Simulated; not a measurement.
# Dielectric response of LiCl (001) films, part 5 of 5

How well do thin rocksalt LiCl (001) films screen a perpendicular field?

Plane-wave DFT, LDA, built-in PAW.

So far. Step 25 (Field on, atoms free, 16 atoms, units 8, field -0.05 …): The dipole is -0.0635 e·Å, and the gap on the mesh 5.610 eV. Step 26 (Response with the atoms relaxed, 16 atoms, units 8): The induced dipole is that of a conductor 17.41 Å thick.

## (29) The same run with other settings

This step: plane-wave DFT, LDA, built-in PAW.

System of this step: LiCl (001), 3 units. The cell holds 6 atoms: 3 Li and 3 Cl. Cell: a = 3.635 Å, b = 3.635 Å, c = 23.140 Å, α = 90.0°, β = 90.0°, γ = 90.0°. It derives from LiCl (rocksalt LiCl). Vacuum lies along c.

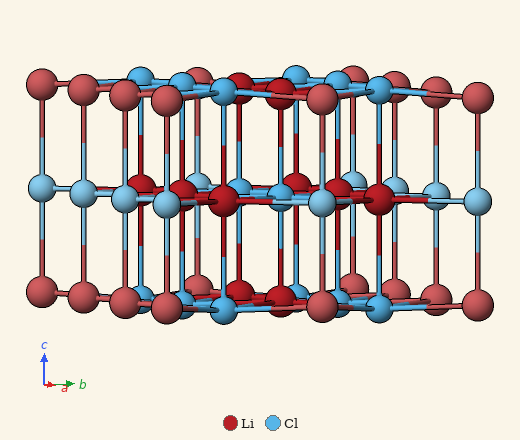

The cell of this step (lithium red, chlorine blue). 2×1×1 cells are drawn. Some periodic images of atoms are drawn too.

A run with a changed input: it repeats the earlier run at 0.1 V/Å, 3 units with efield.dipole_correction from true to false.

File input.yaml:

```yaml
crystal:
  lattice:
    - [3.63452886, 0.0, 0.0]
    - [0.0, 3.63452886, 0.0]
    - [0.0, 0.0, 23.14]
  atoms:
    - { symbol: Li, position: [0.5, 0.5, 0.3987224198] }
    - { symbol: Cl, position: [0.0, 0.0, 0.393193362] }
    - { symbol: Li, position: [0.0, 0.0, 0.4999999998] }
    - { symbol: Cl, position: [0.5, 0.5, 0.4999999988] }
    - { symbol: Li, position: [0.5, 0.5, 0.6012775813] }
    - { symbol: Cl, position: [0.0, 0.0, 0.6068066384] }
kpoints:
  mp_grid: { grid: [8, 8, 1] }
hamiltonian:
  xc: lda
scf:
  occupations: { method: fixed }
  convergence: { dr2_threshold: 1.0e-10 }
efield:
  axis: 3
  dipole_correction: false
  ramp_position: 0.97
  ramp_width: 0.06
  amplitude: 0.1
output:
  write_potential: true
  write_density: true
  volumetric_format: npy
```

Command:

```sh
$ dft run input.yaml --threads 4 --pin off --max-ram 6144MiB --backend cpu --events-out ev --progress --plain --runs-dir out
```

Numbers of over 12 decimals in the logs are rounded to 6 here.

The program printed:

```text
[...]
Crystal: 6 atoms, lattice volume = 305.675 Å³
Basis set: ecut = 420 eV, 5933 PW (Γ)
Bands: 21, of which v1, the nominal top of the filled ones, is band 15 counted from 1 (14 counted from 0)
Symmetry: 8 space group operations
k-points: 15 of 64
[...]
SCF iter   1: F=—  HF=-3747.919151 eV  |F-HF|=—  |Δ(HF+E_count)|=         —  Δρ=3.85e-3  dr2=4.55e-2  ethr=1.77e-3  p=0.000 e·Å  V_vac-E_F(+/−)=7.97/5.88 eV  ⟨swp⟩=5.5  Hψ=1437  notcnv=0  defer=54
[...]
SCF iter   9: F=-3747.893393 eV  HF=-3747.893393 eV  |F-HF|=6.82e-12  |Δ(HF+E_count)|=  5.46e-12  Δρ=3.93e-8  dr2=4.43e-12  ethr=1.00e-12  p=0.050 e·Å  V_vac-E_F(+/−)=8.08/6.06 eV  ⟨swp⟩=16.7  Hψ=2016  notcnv=0
SCF 1 converged in 9 iterations: F = -3747.893393 eV  dr2 = 4.43e-12
[...]
SCF converged after 9 iterations
Free energy (F): -3747.893393 eV
[...]
Internal energy: -3747.893393 eV  (E = F + TS)
E sigma→0 (E₀):  -3747.893393 eV
Fermi energy:    -4.235133 eV
Dipole field:    D = 0.029814 V/Å  (p = 0.050363 e·Å, saw-weighted)
Work function:   not extracted (applied field tilts the vacuum); planar V_es + V_field profile in the machine report
[...]
--- Band table (eV; the first three rows and the last of 15) ---
  k-point 0: bands = [... 11 lower, -4.6905, -4.6171, -4.2944, -4.2944, 1.2603, 1.7779, 2.4973, 3.4187, ... 2 higher]
  k-point 1: bands = [... 11 lower, -4.6453, -4.5701, -4.4611, -4.2791, 1.4832, 1.9503, 2.6749, 3.5044, ... 2 higher]
  k-point 2: bands = [... 11 lower, -4.7434, -4.5358, -4.5302, -4.2522, 1.9153, 2.3796, 3.1311, 3.2259, ... 2 higher]
  k-point 14: bands = [... 11 lower, -5.5372, -5.5372, -5.0004, -4.7886, 3.2833, 3.6581, 4.2172, 4.2308, ... 2 higher]
```

Elapsed: 2.8 s, on 4 threads of Arm Neoverse V2, shared host; peak memory 0.51 GiB; 11 s of CPU time.

| quantity | this run | earlier run | difference |
| --- | --- | --- | --- |
| dipole along the normal (e·Å) | 0.05036 | 0.03880 | 0.012 |
| gap on the k-mesh (eV) | 5.495 | 5.563 | -0.068 |

With the dipole correction off, the periodic images add a field of their own to the typed one.

What moves beyond 0.01 in its unit (for the dipole 0.5 % and 5e-5 e·Å): dipole along the normal (+0.0116 e·Å) and gap on the k-mesh (-0.0675 eV).

These numbers are not those of the isolated slab.

## (30) Varying the input

An input spoilt on purpose, to show how the run answers: it repeats the earlier run at 0.1 V/Å, 3 units with scf.occupations from method: fixed to method: gaussian, width: 2.0, and scf.max_iter set to 100.

input.yaml: that of step 29 with these lines changed.

```diff
@@ -17,7 +17,8 @@
 scf:
-  occupations: { method: fixed }
+  occupations: { method: gaussian, width: 2.0 }
   convergence: { dr2_threshold: 1.0e-10 }
+  max_iter: 100
 efield:
   axis: 3
-  dipole_correction: false
+  dipole_correction: true
   ramp_position: 0.97
```

The program printed:

```text
band count auto-derived: 36 (N_el = 30.0; filled up to band 15; 21 by the electrons, moments and atoms)
[...]
Crystal: 6 atoms, lattice volume = 305.675 Å³
Basis set: ecut = 420 eV, 5933 PW (Γ)
Bands: 36, of which v1, the nominal top of the filled ones, is band 15 counted from 1 (14 counted from 0)
Symmetry: 8 space group operations
k-points: 15 of 64
[...]
SCF iter   1: F=—  HF=-3748.493467 eV  |F-HF|=—  |Δ(HF+E_count)|=         —  Δρ=1.39e-2  dr2=1.63e0  ethr=3.10e-3  p=0.056 e·Å  D=3.32e-2 V/Å  ΔV_dip=-0.77 eV  dr2_dipole=5.51e-4  V_vac-E_F(+/−)=7.05/5.73 eV  ⟨swp⟩=9.1  Hψ=3273  notcnv=0
[...]
SCF iter  11: F=-3747.927812 eV  HF=-3747.927812 eV  |F-HF|=1.68e-11  |Δ(HF+E_count)|=  3.01e-10  Δρ=1.15e-7  dr2=9.07e-11  ethr=1.00e-12  p=0.064 e·Å  D=3.81e-2 V/Å  ΔV_dip=-0.88 eV  dr2_dipole=6.81e-13  V_vac-E_F(+/−)=4.68/3.47 eV  ⟨swp⟩=11.1  Hψ=2067  notcnv=0
WARN: efield: at this solve's end the planar-averaged density reaches 3.64e-5 e/Å³ inside the ramp window [0.9268, 0.0732] (bound 1e-5 e/Å³); the window's nearer edge stands 7.40 Å from this solve's nearest atom along the axis. Its free energy, forces, stress, dipole, levels and responses can be off, and this figure does not tell by how much. A short vacuum, a low `basis.ecutwfc` or `basis.ecutrho_ratio` and negative occupations (`scf.occupations.method`) can put density there. See the manual's quickstart, § The vacuum guard
SCF 1 converged in 11 iterations: F = -3747.927812 eV  dr2 = 9.07e-11
[...]
SCF converged after 11 iterations
Free energy (F): -3747.927812 eV
[...]
Internal energy: -3747.636853 eV  (E = F + TS)
E sigma→0 (E₀):  -3747.782332 eV
Entropy (-TS):   -0.290959 eV (-48.493 meV/atom)
Fermi energy:    -1.113598 eV
Dipole field:    D = 0.038115 V/Å  (p = 0.064386 e·Å, saw-weighted, corrected)
Work function:   not extracted (applied field tilts the vacuum); planar V_es + V_field profile in the machine report
[...]
Vacuum region:   at the solve's end the planar-averaged density reaches 3.64e-5 e/Å³ inside the ramp window [0.9268, 0.0732] (bound 1e-5 e/Å³)
[...]
--- Band table (eV; the first three rows and the last of 15) ---
  k-point 0: bands = [... 11 lower, -4.8489, -4.7997, -4.4917, -4.4917, 1.1746, 1.5396, 2.2663, 3.2046, ... 17 higher]
  k-point 1: bands = [... 11 lower, -4.8019, -4.7573, -4.6490, -4.4782, 1.4140, 1.6940, 2.4472, 3.2990, ... 17 higher]
  k-point 2: bands = [... 11 lower, -4.9142, -4.7210, -4.6841, -4.4590, 1.8475, 2.1290, 2.9274, 3.0301, ... 17 higher]
  k-point 14: bands = [... 11 lower, -5.7237, -5.7237, -5.0970, -5.0276, 3.1819, 3.4711, 4.0375, 4.0666, ... 17 higher]
```

It took 4.5 s on 4 threads; peak memory 0.61 GiB; 17 s of CPU time.

| quantity | this run | earlier run | difference |
| --- | --- | --- | --- |
| dipole along the normal (e·Å) | 0.06439 | 0.03880 | 0.026 |

It moves by +0.0256 e·Å.

With this change the program also warns of density in the ramp of the sawtooth; these numbers are not the system's.

## (31) Outcome

| Item | Value |
| --- | --- |
| electronic ε from the thickness series | 3.07 |
| static ε from the thickness series | 7.16 |
| local electronic ε, middle of 8 units | 3.08 |

**Reading.** The films give an electronic ε of 3.07 and a static ε of 7.16. The slope of the series and the field inside the thickest film give 3.07 and 3.08, in agreement. Ions raise ε from 3.07 to 7.16. The in-plane lattice constants are held at typed bulk values. Semilocal functionals tend to overestimate the electronic ε a little.

[Logs are printed without paths, hosts, clocks, repeated set-up lines and the standing remarks that a program may print on its own settings, such as how far it seeks lower states.]

[Hosts, paths, dates, database ids (printed as entryN), source tags and the programs' standing remarks are cut or masked in the printed files.]

[Maps of the electrostatic potential energy from the program leave out the sawtooth potential of an applied field or a dipole correction, so their vacuum need not be flat; planar profiles and work functions include it.]
